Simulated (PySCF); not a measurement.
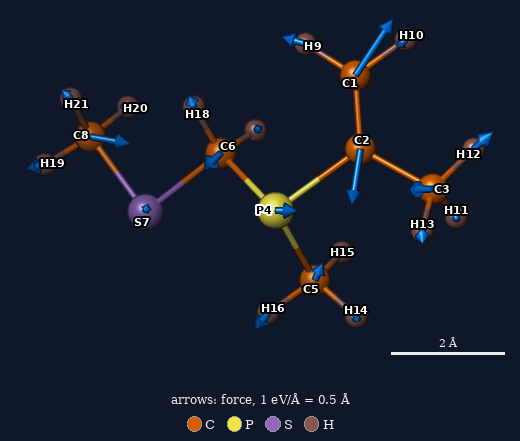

Starting geometry of C₆H₁₃PS with the computed forces as blue arrows. A ball-and-stick model, seen from a free direction.

The start comes from GFN2-xTB. Its atoms were then displaced at random by about 0.01 Å.

Computed with PBE0-D3(BJ)/def2-SVP geometry optimisation, gas phase in PySCF. 

Is this structure relaxed? If not, where do the atoms go?

It isn't relaxed: the largest force vector, on a C atom, is 2.44 eV/Å. The final displacements have little in common with the starting forces (cosine between the two patterns 0.06). After 9 geometry steps the energy has fallen by 0.189 eV. The largest move after the best rigid fit is that of the S atom, 0.43 Å. By element the largest moves are S 0.43 Å, H 0.41 Å, C 0.25 Å, P 0.13 Å. Near-neighbour distances that change, for instance: C–C 1.309 → 1.340 Å, C–H 1.072 → 1.100 Å, C–S 1.837 → 1.811 Å, C–P 1.863 → 1.838 Å. Among the angles between lasting bonds that change: S–C–H 107.7° → 111.5°, C–C–H 126.2° → 123.0°, H–C–H 113.4° → 116.4°. Among other motions, groups turn about C–S by about 20°.

Time and hardware: the PBE0-D3(BJ)/def2-SVP geometry optimisation behind this (21 atoms in its input) took 3.5 min on one thread of Arm Neoverse V1, with a peak memory of 0.77 GiB. The host was shared with other jobs, which can slow a run.
